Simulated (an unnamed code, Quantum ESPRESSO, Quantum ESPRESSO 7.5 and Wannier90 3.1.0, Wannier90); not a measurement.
## Ballistic channels from Wannier functions: armchair graphene ribbon, 7 dimer lines

Aim: a Wannier model and the conductance steps that follow from it, for this wire: armchair graphene ribbon, 7 dimer lines.

Calculated with Quantum ESPRESSO 7.5 and Wannier90 3.1.0; plane-wave DFT, PBE, GBRV ultrasoft pseudopotentials (cross-check by the unnamed code with PAW datasets).

### 1. Set-up

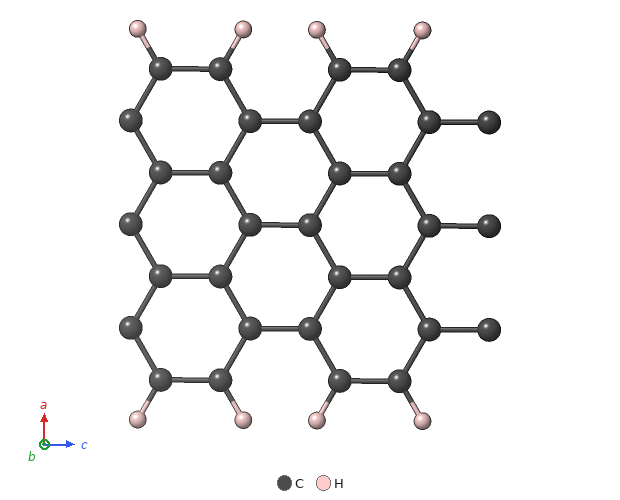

The starting structure, seen from the side, with the c axis across the page (carbon dark grey, hydrogen pink). 1×1×2 cells are drawn. Some periodic images of atoms are drawn too.

The cell holds 18 atoms: 14 C and 4 H. Its edges and angles: a = 17.266 Å, b = 9.000 Å, c = 4.260 Å, α = 90.0°, β = 90.0°, γ = 90.0°. It derives from C. Vacuum lies along a and b. The structure's axis is c.

### 2. Self-consistent run

File scf.in:

```
&control
  prefix = 'scf'
  outdir = './out'
  pseudo_dir = './pseudo'
  calculation = 'scf'
  tprnfor = .true.
/
&system
  ibrav = 0
  nat = 18
  ntyp = 2
  ecutwfc = 34
  ecutrho = 170
  occupations = 'smearing'
  smearing = 'mv'
  degauss = 0.005
/
&electrons
  conv_thr = 1e-07
  mixing_beta = 0.4
  electron_maxstep = 120
  mixing_mode = 'local-TF'
/
ATOMIC_SPECIES
  C   12.0110  c_pbe_v1.2.uspp.F.UPF
  H   1.0080  h_pbe_v1.4.uspp.F.UPF
CELL_PARAMETERS angstrom
  17.26647182049349 0.00000000000000 0.00000000000000
  0.00000000000000 9.00000000000000 0.00000000000000
  0.00000000000000 0.00000000000000 4.26000000000000
ATOMIC_POSITIONS crystal
  C   -0.142444396000 0.000000000000 0.000000000000
  C   0.000000000000 0.000000000000 0.000000000000
  C   0.142444396000 0.000000000000 0.000000000000
  H   -0.268337154000 0.000000000000 0.038732394400
  H   0.268337154000 0.000000000000 0.038732394400
  C   -0.213666594000 0.000000000000 0.166666666700
  C   -0.071222198000 0.000000000000 0.166666666700
  C   0.071222198000 0.000000000000 0.166666666700
  C   0.213666594000 0.000000000000 0.166666666700
  C   -0.213666594000 0.000000000000 0.500000000000
  C   -0.071222198000 0.000000000000 0.500000000000
  C   0.071222198000 0.000000000000 0.500000000000
  C   0.213666594000 0.000000000000 0.500000000000
  H   -0.268337154000 0.000000000000 0.627934272300
  H   0.268337154000 0.000000000000 0.627934272300
  C   -0.142444396000 0.000000000000 0.666666666700
  C   0.000000000000 0.000000000000 0.666666666700
  C   0.142444396000 0.000000000000 0.666666666700
K_POINTS automatic
  1 1 16 0 0 0
```

On the command line:

```sh
> OMP_NUM_THREADS=1 mpirun -n 4 pw.x -nk 1 -in scf.in > scf.out
```

Output:

```text
Program PWSCF v.7.5 starts
[citation notice left out]

     Parallel version (MPI & OpenMP), running on       4 processor cores
     Number of MPI processes:                 4
     Threads/MPI process:                     1

     MPI processes distributed on     1 nodes
[...]
Current dimensions of program PWSCF are:
     Max number of different atomic species (ntypx) = 10
     Max number of k-points (npk) =  40000
     Max angular momentum in pseudopotentials (lmaxx) =  4
     Message from routine setup:
     using ibrav=0 with symmetry is DISCOURAGED, use correct ibrav instead

     R & G space division:  proc/nbgrp/npool/nimage =       4
     Subspace diagonalization in iterative solution of the eigenvalue problem:
     a serial algorithm will be used

     Parallelization info
     --------------------
     sticks:   dense  smooth     PW     G-vecs:    dense   smooth      PW
     Min        1877    1503    425                41814    29884    4532
     Max        1880    1505    427                41815    29885    4533
     Sum        7513    6015   1705               167257   119539   18131

     Using Slab Decomposition

     bravais-lattice index     =            0
     lattice parameter (alat)  =      32.6289  a.u.
     unit-cell volume          =    4467.3740 (a.u.)^3
     number of atoms/cell      =           18
     number of atomic types    =            2
     number of electrons       =        60.00
     number of Kohn-Sham states=           36
     kinetic-energy cutoff     =      34.0000  Ry
     charge density cutoff     =     170.0000  Ry
     scf convergence threshold =      1.0E-07
     mixing beta               =       0.4000
     number of iterations used =            8  local-TF  mixing
     Exchange-correlation=  SLA  PW   PBX  PBC
                           (   1   4   3   4   0   0   0)

     celldm(1)=  32.628903  celldm(2)=   0.000000  celldm(3)=   0.000000
     celldm(4)=   0.000000  celldm(5)=   0.000000  celldm(6)=   0.000000

     crystal axes: (cart. coord. in units of alat)
               a(1) = (   1.000000   0.000000   0.000000 )
               a(2) = (   0.000000   0.521241   0.000000 )
               a(3) = (   0.000000   0.000000   0.246721 )

     reciprocal axes: (cart. coord. in units 2 pi/alat)
               b(1) = (  1.000000  0.000000  0.000000 )
               b(2) = (  0.000000  1.918497  0.000000 )
               b(3) = (  0.000000  0.000000  4.053162 )

     PseudoPot. # 1 for C  read from file:
     ./pseudo/c_pbe_v1.2.uspp.F.UPF
     Pseudo is Ultrasoft + core correction, Zval =  4.0
     Generated by new atomic code, or converted to UPF format
     Using radial grid of  721 points,  4 beta functions with:
                l(1) =   0
                l(2) =   0
                l(3) =   1
                l(4) =   1
     Q(r) pseudized with  8 coefficients,  rinner =    1.100   1.100   1.100

     PseudoPot. # 2 for H  read from file:
     ./pseudo/h_pbe_v1.4.uspp.F.UPF
     Pseudo is Ultrasoft, Zval =  1.0
     Generated by new atomic code, or converted to UPF format
     Using radial grid of  615 points,  2 beta functions with:
                l(1) =   0
                l(2) =   0
     Q(r) pseudized with  8 coefficients,  rinner =    0.700

     atomic species   valence    mass     pseudopotential
     C                 4.00    12.01100     C ( 1.00)
     H                 1.00     1.00800     H ( 1.00)

      8 Sym. Ops., with inversion, found ( 4 have fractional translation)

   Cartesian axes

     site n.     atom                  positions (alat units)
         1        C      tau(   1) = (  -0.1424444   0.0000000   0.0000000  )
         2        C      tau(   2) = (   0.0000000   0.0000000   0.0000000  )
         3        C      tau(   3) = (   0.1424444   0.0000000   0.0000000  )
         4        H      tau(   4) = (  -0.2683372   0.0000000   0.0095561  )
         5        H      tau(   5) = (   0.2683372   0.0000000   0.0095561  )
         6        C      tau(   6) = (  -0.2136666   0.0000000   0.0411202  )
         7        C      tau(   7) = (  -0.0712222   0.0000000   0.0411202  )
         8        C      tau(   8) = (   0.0712222   0.0000000   0.0411202  )
         9        C      tau(   9) = (   0.2136666   0.0000000   0.0411202  )
        10        C      tau(  10) = (  -0.2136666   0.0000000   0.1233605  )
        11        C      tau(  11) = (  -0.0712222   0.0000000   0.1233605  )
        12        C      tau(  12) = (   0.0712222   0.0000000   0.1233605  )
        13        C      tau(  13) = (   0.2136666   0.0000000   0.1233605  )
        14        H      tau(  14) = (  -0.2683372   0.0000000   0.1549245  )
        15        H      tau(  15) = (   0.2683372   0.0000000   0.1549245  )
        16        C      tau(  16) = (  -0.1424444   0.0000000   0.1644806  )
        17        C      tau(  17) = (   0.0000000   0.0000000   0.1644806  )
        18        C      tau(  18) = (   0.1424444   0.0000000   0.1644806  )

     number of k points=     9  Marzari-Vanderbilt smearing, width (Ry)=  0.0050
                       cart. coord. in units 2pi/alat
        k(    1) = (   0.0000000   0.0000000   0.0000000), wk =   0.1250000
        k(    2) = (   0.0000000   0.0000000   0.2533226), wk =   0.2500000
        k(    3) = (   0.0000000   0.0000000   0.5066453), wk =   0.2500000
        k(    4) = (   0.0000000   0.0000000   0.7599679), wk =   0.2500000
        k(    5) = (   0.0000000   0.0000000   1.0132906), wk =   0.2500000
        k(    6) = (   0.0000000   0.0000000   1.2666132), wk =   0.2500000
        k(    7) = (   0.0000000   0.0000000   1.5199359), wk =   0.2500000
        k(    8) = (   0.0000000   0.0000000   1.7732585), wk =   0.2500000
        k(    9) = (   0.0000000   0.0000000  -2.0265812), wk =   0.1250000

     Dense  grid:   167257 G-vectors     FFT dimensions: ( 135,  72,  36)

     Smooth grid:   119539 G-vectors     FFT dimensions: ( 125,  64,  30)

     Estimated max dynamical RAM per process >     105.85 MB

     Estimated total dynamical RAM >     423.40 MB

     Initial potential from superposition of free atoms

     starting charge      59.9994, renormalised to      60.0000

     negative rho (up, down):  5.824E-05 0.000E+00
     Starting wfcs are   60 randomized atomic wfcs

     total cpu time spent up to now is        1.3 secs

     per-process dynamical memory:    57.5 Mb

     Self-consistent Calculation

     iteration #  1     ecut=    34.00 Ry     beta= 0.40
     Davidson diagonalization with overlap
     ethr =  1.00E-02,  avg # of iterations =  2.2

[...]
total energy              =    -165.49789697 Ry
     estimated scf accuracy    <       0.04083603 Ry

     iteration #  6     ecut=    34.00 Ry     beta= 0.40
[...]
negative rho (up, down):  1.754E-02 0.000E+00

[...]
total energy              =    -165.48749645 Ry
     estimated scf accuracy    <       0.02704598 Ry

     iteration #  7     ecut=    34.00 Ry     beta= 0.40
[...]
negative rho (up, down):  1.625E-02 0.000E+00

[...]
total energy              =    -165.49061841 Ry
     estimated scf accuracy    <       0.00622036 Ry

     iteration #  8     ecut=    34.00 Ry     beta= 0.40
[...]
c_bands:  1 eigenvalues not converged
[...]
negative rho (up, down):  3.823E-02 0.000E+00

[...]
total energy              =    -165.49177883 Ry
     estimated scf accuracy    <       0.00204112 Ry

     iteration #  9     ecut=    34.00 Ry     beta= 0.40
[...]
negative rho (up, down):  1.947E-02 0.000E+00

[...]
total energy              =    -165.49116906 Ry
     estimated scf accuracy    <       0.00118384 Ry

     iteration # 10     ecut=    34.00 Ry     beta= 0.40
[...]
negative rho (up, down):  9.880E-03 0.000E+00

[...]
total energy              =    -165.49107332 Ry
     estimated scf accuracy    <       0.00014181 Ry

     iteration # 11     ecut=    34.00 Ry     beta= 0.40
[...]
negative rho (up, down):  1.775E-03 0.000E+00

[...]
total energy              =    -165.49094463 Ry
     estimated scf accuracy    <       0.00004739 Ry

     iteration # 12     ecut=    34.00 Ry     beta= 0.40
[...]
negative rho (up, down):  1.664E-03 0.000E+00

[...]
total energy              =    -165.49094922 Ry
     estimated scf accuracy    <       0.00001000 Ry

     iteration # 13     ecut=    34.00 Ry     beta= 0.40
[...]
negative rho (up, down):  1.513E-03 0.000E+00

[...]
total energy              =    -165.49094355 Ry
     estimated scf accuracy    <       0.00000779 Ry

     iteration # 14     ecut=    34.00 Ry     beta= 0.40
[...]
negative rho (up, down):  1.091E-03 0.000E+00

[...]
total energy              =    -165.49094510 Ry
     estimated scf accuracy    <       0.00000111 Ry

     iteration # 15     ecut=    34.00 Ry     beta= 0.40
[...]
negative rho (up, down):  1.031E-03 0.000E+00

[...]
total energy              =    -165.49094522 Ry
     estimated scf accuracy    <       0.00000022 Ry

     iteration # 16     ecut=    34.00 Ry     beta= 0.40
[...]
negative rho (up, down):  9.887E-04 0.000E+00

[...]
End of self-consistent calculation

          k = 0.0000 0.0000 0.0000 ( 15017 PWs)   bands (ev):

   -20.9636 -20.0391 -18.6464 -16.8803 -15.7287 -15.0281 -14.9010 -14.7234
   -14.2336 -13.6574 -12.0274 -11.7539 -11.7151 -10.1895 -10.1176 -10.0275
    -9.0319  -8.6481  -8.3214  -8.1148  -8.0110  -6.5774  -6.4680  -6.3050
    -5.2557  -5.1290  -4.5312  -3.7271  -2.6582  -2.4946  -1.0074  -0.8930
    -0.1690   1.0822   1.1656   1.5812

          k = 0.0000 0.0000 0.2533 ( 15009 PWs)   bands (ev):

   -20.9405 -20.0163 -18.6242 -16.8608 -16.0594 -15.2478 -15.0424 -14.3744
   -13.8901 -13.7668 -12.2181 -11.6174 -11.5768 -10.3041 -10.0361  -9.9394
    -9.0043  -8.6341  -8.2195  -8.2087  -7.9843  -6.5397  -6.4440  -6.3817
    -5.3000  -5.1818  -4.5183  -3.8828  -2.8699  -2.5867  -0.9380  -0.6766
     0.0154   1.1125   1.1133   1.6128

          k = 0.0000 0.0000 0.5066 ( 14969 PWs)   bands (ev):

   -20.8713 -19.9479 -18.5577 -16.8034 -16.6146 -15.7856 -15.1474 -13.9634
   -13.7301 -13.3772 -12.5850 -11.4206 -11.1544 -10.6370  -9.8327  -9.6739
    -8.9218  -8.6446  -8.3920  -7.9846  -7.9043  -6.5932  -6.4747  -6.3721
    -5.4450  -5.3335  -4.4806  -4.2746  -3.3325  -2.8251  -0.7620  -0.2000
     0.4925   0.9658   1.2067   1.7076

          k = 0.0000 0.0000 0.7600 ( 14987 PWs)   bands (ev):

   -20.7561 -19.8340 -18.4472 -17.1785 -16.7159 -16.3195 -15.3842 -14.0667
   -13.1268 -13.0158 -12.7710 -11.1165 -11.0535 -10.6027  -9.6935  -9.2458
    -8.8897  -8.7845  -8.3720  -7.7714  -7.7307  -6.8986  -6.4637  -6.2530
    -5.7086  -5.5663  -4.7807  -4.4223  -3.8687  -3.1485  -0.5272   0.3591
     0.7557   1.1367   1.3622   1.8658

          k = 0.0000 0.0000 1.0133 ( 14965 PWs)   bands (ev):

   -20.5950 -19.6750 -18.2937 -17.7171 -16.8737 -16.5523 -15.7306 -14.0358
   -13.5029 -12.3994 -12.2733 -11.4656 -10.6885 -10.0390  -9.5058  -9.2906
    -8.7768  -8.5931  -8.2273  -7.5861  -7.5576  -7.2383  -6.5595  -6.0910
    -6.0880  -5.8572  -5.3236  -4.4214  -4.3426  -3.5153  -0.2564   0.5126
     0.9435   1.5793   1.8641   2.0867

          k = 0.0000 0.0000 1.2666 ( 14955 PWs)   bands (ev):

   -20.3885 -19.4712 -18.2281 -18.0912 -17.3512 -16.4089 -16.1228 -13.9101
   -13.8998 -12.0403 -11.8880 -11.5044 -10.1826  -9.6452  -9.4980  -9.2480
    -8.3926  -8.3483  -8.0317  -7.7506  -7.3533  -7.3492  -6.7792  -6.5672
    -6.1848  -5.8830  -5.8596  -4.9468  -4.2700  -3.9002   0.0436   0.2814
     1.5216   1.8567   2.3429   2.3718

[...]
the Fermi energy is    -1.6903 ev

!    total energy              =    -165.49094546 Ry
     estimated scf accuracy    <       0.00000009 Ry
     smearing contrib. (-TS)   =      -0.00000000 Ry
     internal energy E=F+TS    =    -165.49094546 Ry

     The total energy is F=E-TS. E is the sum of the following terms:
     one-electron contribution =    -878.71817452 Ry
     hartree contribution      =     449.85450056 Ry
     xc contribution           =     -53.59370744 Ry
     ewald contribution        =     316.96643593 Ry

     convergence has been achieved in  16 iterations

     negative rho (up, down):  9.887E-04 0.000E+00

     Forces acting on atoms (cartesian axes, Ry/au):

     atom    1 type  1   force =    -0.01372806    0.00000000    0.02131974
     atom    2 type  1   force =     0.00000000    0.00000000   -0.01560141
     atom    3 type  1   force =     0.01372806   -0.00000000    0.02131974
     atom    4 type  2   force =    -0.00146560    0.00000000    0.00884777
     atom    5 type  2   force =     0.00146560   -0.00000000    0.00884777
     atom    6 type  1   force =     0.01575845    0.00000000    0.08576961
     atom    7 type  1   force =    -0.01195528    0.00000000   -0.00196532
     atom    8 type  1   force =     0.01195528    0.00000000   -0.00196532
     atom    9 type  1   force =    -0.01575845    0.00000000    0.08576961
     atom   10 type  1   force =     0.01575845    0.00000000   -0.08576961
     atom   11 type  1   force =    -0.01195528    0.00000000    0.00196532
     atom   12 type  1   force =     0.01195528    0.00000000    0.00196532
     atom   13 type  1   force =    -0.01575845    0.00000000   -0.08576961
     atom   14 type  2   force =    -0.00146560    0.00000000   -0.00884777
     atom   15 type  2   force =     0.00146560    0.00000000   -0.00884777
     atom   16 type  1   force =    -0.01372806    0.00000000   -0.02131974
     atom   17 type  1   force =     0.00000000    0.00000000    0.01560141
     atom   18 type  1   force =     0.01372806   -0.00000000   -0.02131974

     Total force =     0.185436     Total SCF correction =     0.000335

[...]
=------------------------------------------------------------------------------=
   JOB DONE.
=------------------------------------------------------------------------------=
```

Elapsed: 40 s, on 4 MPI ranks of Arm Neoverse V2, shared host; peak memory 0.51 GiB.

Numbers from this step:

- free energy: -2251.6190 eV
- Fermi energy: -1.690 eV

The program's own clock; routines nest. Time by routine:

```csv
routine,wall time (s),calls
PWSCF,39.41,1
electrons,37.58,1
c_bands,29.87,16
cegterg,29.19,144
h_psi,20.53,750
fftw,16.3,32278
vloc_psi,15.1,750
sum_band,4.53,16
calbec,3.89,930
h_psi:calbec,2.68,750
add_vuspsi,2.68,750
s_psi,2.65,750
mix_rho,2.3,16
init_run,1.29,1
```

The run needed 16 iterations to bring the estimated error under 1e-07 Ry; the largest force on any atom, held or free, is 2.24 eV/Å.

### 3. Full uniform mesh without symmetry

Wannier90 needs the states on a whole uniform mesh, listed point by point, without symmetry.

nscf.in is the input of step 2 with these lines changed:

```diff
@@ -1,7 +1,6 @@
 &control
-  prefix = 'scf'
+  prefix = 'nscf'
   outdir = './out'
   pseudo_dir = './pseudo'
-  calculation = 'scf'
-  tprnfor = .true.
+  calculation = 'nscf'
 /
@@ -16,5 +15,8 @@
   degauss = 0.005
+  nosym = .true.
+  noinv = .true.
+  nbnd = 50
 /
 &electrons
-  conv_thr = 1e-07
+  conv_thr = 1e-09
   mixing_beta = 0.4
@@ -22,2 +24,3 @@
   mixing_mode = 'local-TF'
+  diago_full_acc = .true.
 /
@@ -49,3 +52,11 @@
   C   0.142444396000 0.000000000000 0.666666666700
-K_POINTS automatic
-  1 1 16 0 0 0
+K_POINTS crystal
+8
+  0.0000000000 0.0000000000 0.0000000000 0.125
+  0.0000000000 0.0000000000 0.1250000000 0.125
+  0.0000000000 0.0000000000 0.2500000000 0.125
+  0.0000000000 0.0000000000 0.3750000000 0.125
+  0.0000000000 0.0000000000 0.5000000000 0.125
+  0.0000000000 0.0000000000 0.6250000000 0.125
+  0.0000000000 0.0000000000 0.7500000000 0.125
+  0.0000000000 0.0000000000 0.8750000000 0.125
```

On the command line:

```sh
> cp -r out/scf.save out/nscf.save
> cp out/scf.xml out/nscf.xml
> OMP_NUM_THREADS=1 mpirun -n 4 pw.x -nk 1 -in nscf.in > nscf.out
```

Output:

```text
[banner, memory and clock lines left out]
Program PWSCF v.7.5 starts
[citation notice left out]

[...]
bravais-lattice index     =            0
     lattice parameter (alat)  =      32.6289  a.u.
     unit-cell volume          =    4467.3740 (a.u.)^3
     number of atoms/cell      =           18
     number of atomic types    =            2
     number of electrons       =        60.00
     number of Kohn-Sham states=           50
     kinetic-energy cutoff     =      34.0000  Ry
     charge density cutoff     =     170.0000  Ry
     Exchange-correlation=  SLA  PW   PBX  PBC
                           (   1   4   3   4   0   0   0)

[...]
PseudoPot. # 1 for C  read from file:
     ./pseudo/c_pbe_v1.2.uspp.F.UPF
     Pseudo is Ultrasoft + core correction, Zval =  4.0
     Generated by new atomic code, or converted to UPF format
     Using radial grid of  721 points,  4 beta functions with:
                l(1) =   0
                l(2) =   0
                l(3) =   1
                l(4) =   1
     Q(r) pseudized with  8 coefficients,  rinner =    1.100   1.100   1.100

     PseudoPot. # 2 for H  read from file:
     ./pseudo/h_pbe_v1.4.uspp.F.UPF
     Pseudo is Ultrasoft, Zval =  1.0
     Generated by new atomic code, or converted to UPF format
     Using radial grid of  615 points,  2 beta functions with:
                l(1) =   0
                l(2) =   0
     Q(r) pseudized with  8 coefficients,  rinner =    0.700

     atomic species   valence    mass     pseudopotential
     C                 4.00    12.01100     C ( 1.00)
     H                 1.00     1.00800     H ( 1.00)

     No symmetry found

[...]
number of k points=     8  Marzari-Vanderbilt smearing, width (Ry)=  0.0050
[...]
Dense  grid:   167257 G-vectors     FFT dimensions: ( 135,  72,  36)

     Smooth grid:   119539 G-vectors     FFT dimensions: ( 125,  64,  30)

     The potential is recalculated from file :
     ./out/nscf.save/charge-density

     negative rho (up, down):  9.887E-04 0.000E+00
     Starting wfcs are   60 randomized atomic wfcs

     Band Structure Calculation
     Davidson diagonalization with overlap
     c_bands:  2 eigenvalues not converged

     ethr =  1.67E-12,  avg # of iterations = 80.2

     End of band structure calculation

          k = 0.0000 0.0000 0.0000 ( 15017 PWs)   bands (ev):

   -20.9634 -20.0393 -18.6461 -16.8799 -15.7285 -15.0279 -14.9012 -14.7231
   -14.2339 -13.6572 -12.0272 -11.7538 -11.7149 -10.1893 -10.1176 -10.0275
    -9.0317  -8.6479  -8.3211  -8.1146  -8.0113  -6.5775  -6.4678  -6.3050
    -5.2555  -5.1289  -4.5309  -3.7270  -2.6584  -2.4944  -1.0072  -0.8933
    -0.1689   1.0791   1.1659   1.5362   1.5800   2.4278   2.8842   2.9332
     3.2736   3.2876   3.6914   3.7264   3.9085   4.4626   4.9013   4.9541
     5.0010   5.4089

          k = 0.0000 0.0000 0.5066 ( 14969 PWs)   bands (ev):

   -20.8711 -19.9481 -18.5574 -16.8031 -16.6144 -15.7859 -15.1471 -13.9633
   -13.7298 -13.3774 -12.5848 -11.4204 -11.1543 -10.6370  -9.8327  -9.6737
    -8.9216  -8.6444  -8.3919  -7.9842  -7.9046  -6.5933  -6.4748  -6.3719
    -5.4448  -5.3334  -4.4803  -4.2745  -3.3328  -2.8249  -0.7619  -0.2003
     0.4927   0.9661   1.2037   1.6602   1.7063   2.5514   3.0080   3.0569
     3.4144   3.4294   3.4675   3.8171   4.0374   4.5808   5.0235   5.1113
     5.1233   5.5136

[...]
the Fermi energy is    -1.6282 ev
     (compare with:    -1.6903 eV, computed in scf)

[...]
```

Run time: 55 s. Hardware: 4 MPI ranks; peak memory 0.31 GiB.

This step gave:

| Item | Value |
| --- | --- |
| Fermi energy | -1.628 eV |

The program's own clock; routines nest. Time by routine:

```csv
routine,wall time (s),calls
PWSCF,54.24,1
electrons,53.9,1
c_bands,53.89,1
cegterg,52.75,35
h_psi,32.47,685
vloc_psi,26.13,685
fftw,24.81,25410
h_psi:calbec,3.72,685
calbec,3.72,685
cdiaghg,2.57,650
s_psi,2.57,685
add_vuspsi,2.54,685
init_run,0.16,1
g_psi,0.16,642
```

(Part 1 of 5 ends here.)

[Logs are printed without paths, hosts, clocks, repeated set-up lines and the standing remarks that a program may print on its own settings, such as how far it seeks lower states.]

[Hosts, paths, dates, database ids (printed as entryN), source tags and the programs' standing remarks are cut or masked in the printed files.]

[Maps of the electrostatic potential energy from the unnamed code leave out the sawtooth potential of an applied field or a dipole correction, so their vacuum need not be flat; planar profiles and work functions include it.]
